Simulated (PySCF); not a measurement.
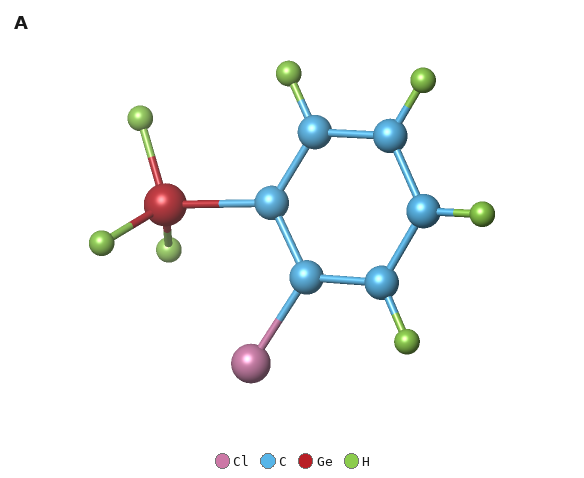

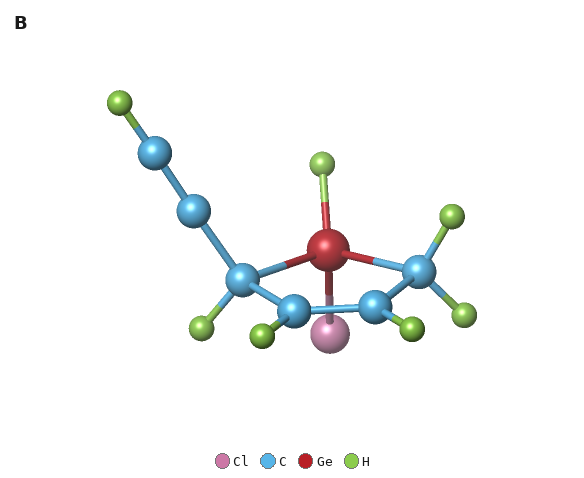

2 stationary structures of one formula. Geometries: GFN2-xTB. Electronic energies: CAM-B3LYP/def2-SVPD (PySCF 2.14.0), without zero-point energy. No frequency run is at hand to confirm each as a minimum.

Question: Are they conformers, stereoisomers or constitutional isomers?

Answer: They are constitutional isomers of C6H7ClGe: A `Clc1cccc[c]1[GeH3]`, B `C#C[C@@H]1C=C[CH2][Ge@H]1[Cl]`.

Question: Which is lowest in energy, and by how much?

Answer: A is lowest; B lies 89.1 kJ/mol above it.

The geometry is semi-empirical. Around Ge such bond lengths and angles can be off by a tenth of an ångström or more and by several degrees, and values that hang on the shape move with them.

Run times: of two timed runs behind this (TDDFT CAM-B3LYP/def2-SVPD; inputs of 15 atoms), the shorter needed 2.1 min of wall time and the longer 2.4 min, on one thread of Arm Neoverse N1. The hosts were shared with other jobs, which can slow a run.
